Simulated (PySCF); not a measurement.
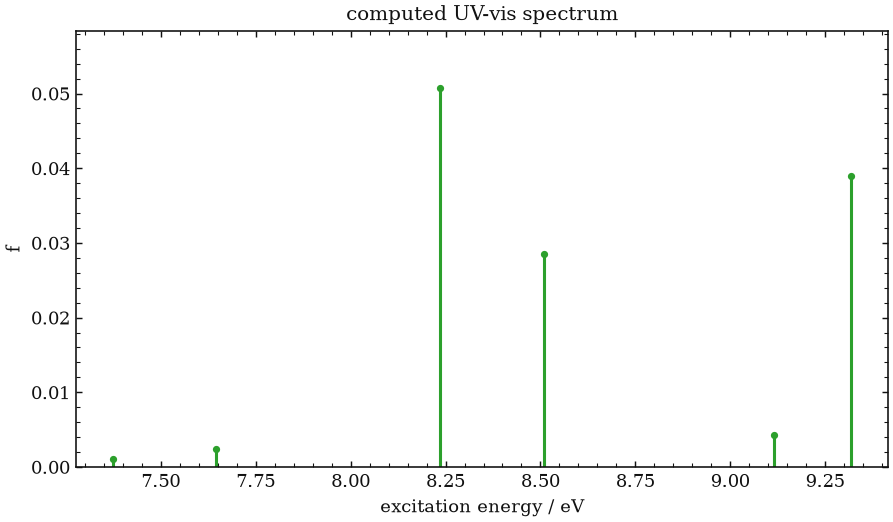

Vertical TDDFT excitations, PBE0/def2-SVPD, PySCF, at a GFN2-xTB geometry (no frequency check), gas phase. Only the first 6 singlet excitations are included.

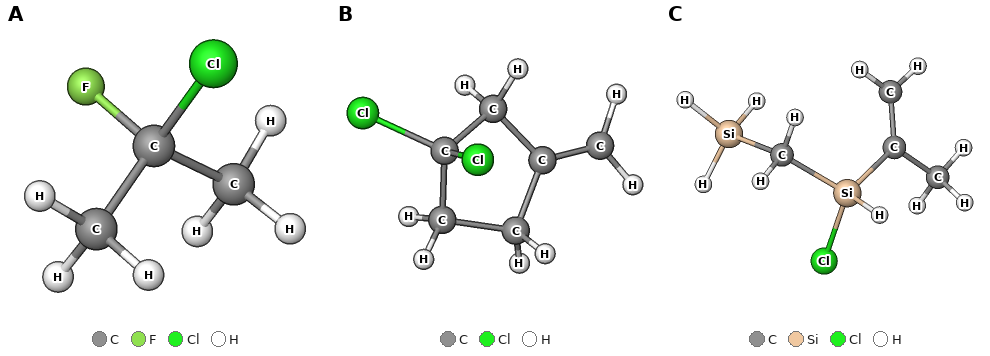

> Whose absorption spectrum is this? The candidates are drawn in the second picture.

Structure A, C₃H₆ClF, SMILES CC(C)(F)Cl. Its lowest singlet lies at 7.37 eV (f = 0.001) and the brightest of those computed is S3 at 8.24 eV (151 nm), f = 0.051, mainly HOMO → LUMO+1 (96 %).

Caveats: states above the negative HOMO energy depend on the basis; the tight-binding geometry is rougher than a DFT one and adds to the error; core orbitals are frozen in the response.

Run times: 3 timed runs behind this (TDDFT PBE0/def2-SVPD; inputs of 11 to 18 atoms) took 22 to 80 s of wall time each, on one thread of Arm Neoverse N1. The hosts were shared, so the times are rough.
